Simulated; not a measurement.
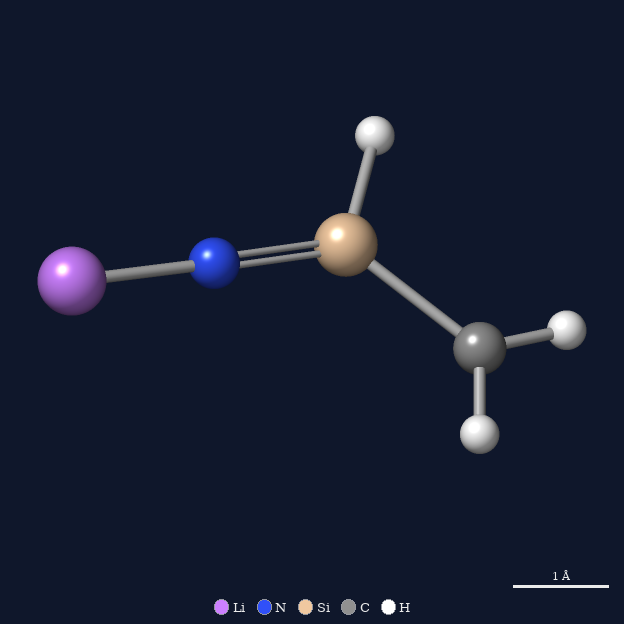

Ball-and-stick drawing of a structure.

State: neutral, doublet.

What is the molecular formula?

CH₃LiNSi, 7 atoms: 1 carbon, 3 hydrogen, 1 lithium, 1 nitrogen and 1 silicon.

Name functional groups in it.

Among them: Si–H bond.

Give the symmetry (Schoenflies symbol).

Cs.

More results for the same structure follow; atom numbers are the same in all pictures, views and colours differ. Computed geometry: PBE0-D4/def2-TZVP optimisation. No frequency run is at hand to confirm it as a minimum.

### Electronic properties

No frequency run is at hand to confirm it as a minimum. Method: UKS PBE0-D4/def2-TZVPP.

What is the dispersion correction?

−11.6 kJ/mol.

Give the ⟨S²⟩ of the determinant at this level.

0.798.

Give the HOMO energy (Kohn–Sham orbital) at this level.

−5.22 eV.

### Dipole moment

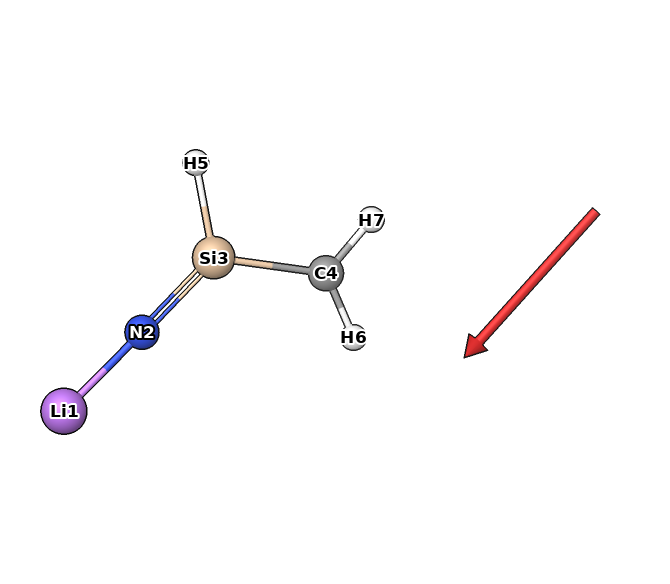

The arrow beside the molecule shows the direction of the dipole moment, from the negative to the positive end (its length means nothing). No frequency run is at hand to confirm it as a minimum. Properties computed with UKS PBE0-D4/def2-TZVP.

Estimate the dipole moment.

5.24 D; it points from the side of H7 to the side of Li1 (the outermost atoms at the two ends).

### Charges

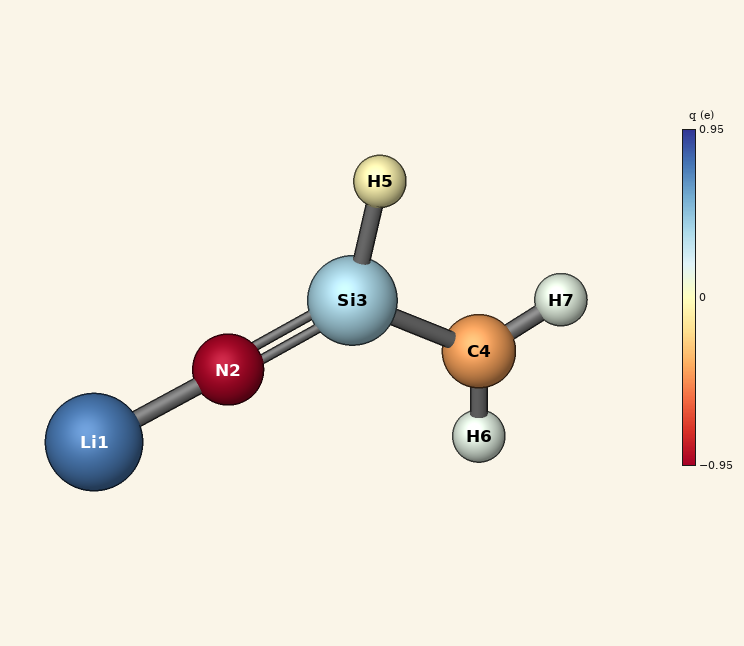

Atoms are coloured by their Mulliken charges. No frequency run is at hand to confirm it as a minimum. Properties computed with UKS PBE0-D4/def2-TZVP.

Which atom carries the highest charge (most positive or least negative)?

Li1 (0.73 e).

And the lowest?

N2 (−0.92 e).

Give the Mulliken charges atom by atom.

```
atom  value (e)
 Li1       0.73
  N2      −0.92
 Si3       0.38
  C4      −0.40
  H5      −0.05
  H6       0.14
  H7       0.13
```

Mulliken values depend strongly on the basis set and can even reverse the polarity of a bond.

Wall times with 7 atoms in the input: PBE0-D4/def2-TZVPP, 6.5 s; PBE0-D4/def2-TZVP relaxation, 51 s. They ran on 2 threads of Arm Neoverse V2. Launch command: `dft run in.yaml --threads 2 --pin off --events-out ev --progress --plain --max-ram 4352MiB`. This isn't a like-for-like benchmark. The hosts were shared with other jobs. The program was a development build.
